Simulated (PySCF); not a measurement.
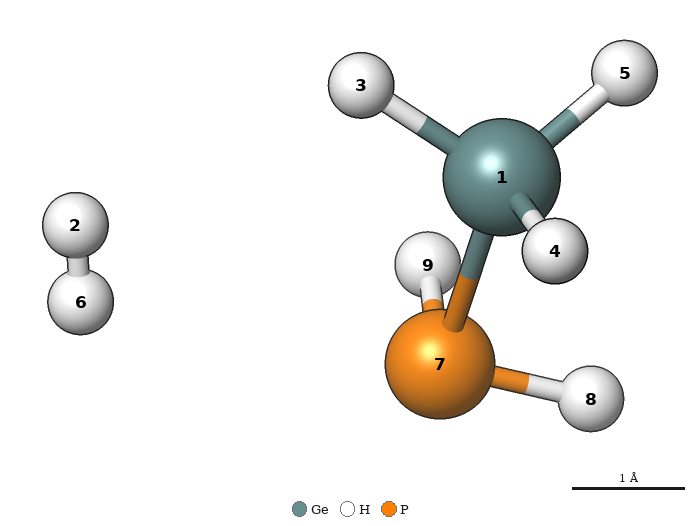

Atoms carry their numbers in the input. Computed geometry: PBE0-D4/def2-TZVP optimisation. No frequency run is at hand to confirm it as a minimum.

Estimate the angles H3–Ge1–P7, H4–Ge1–P7, H5–Ge1–P7, Ge1–P7–H8, Ge1–P7–H9.

```
    angle  degrees
H3–Ge1–P7    108.4
H4–Ge1–P7    108.1
H5–Ge1–P7    113.0
Ge1–P7–H8     93.6
Ge1–P7–H9     93.7
```

The PBE0-D4/def2-TZVP run behind this (9 atoms in its input) took 2.5 min of wall time on 4 threads of Arm Neoverse V2. The host was shared with other jobs, which can slow a run.
